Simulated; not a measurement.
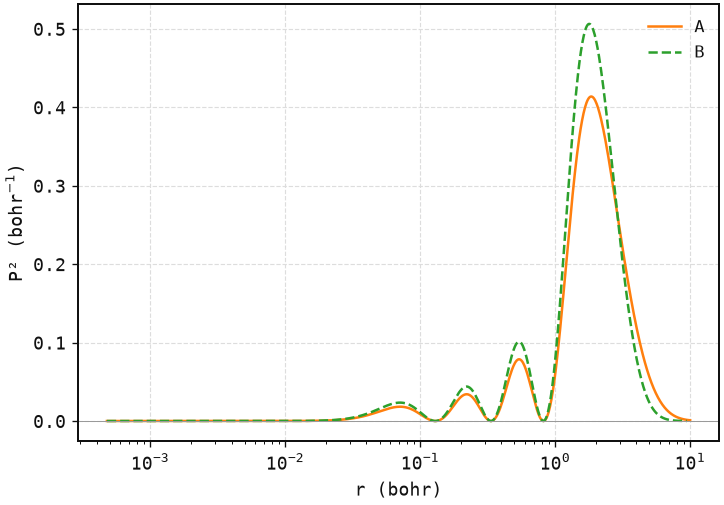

Two charge states of dubnium were computed: Db in [Rn] 5f14 6d5; Db⁺ in [Rn] 5f14 6d3 7s1. Computed with the in-house radial solver: scalar-relativistic Kohn-Sham, r2SCAN, spin-unpolarised, spherical densities, finite nucleus.

The plot shows P² of the 6d orbital in both runs (large components where relativistic).

Which curve belongs to which run?

A is Db in [Rn] 5f14 6d5 (⟨r⟩ = 2.74 bohr, eigenvalue −2.07 eV); B is Db⁺ in [Rn] 5f14 6d3 7s1 (⟨r⟩ = 2.34 bohr, eigenvalue −9.69 eV). Fewer electrons screen less, so the orbital shrinks.

Of two timed runs behind this, the shorter needed 0.13 s of wall time and the longer 0.14 s, on one thread (processor not recorded).
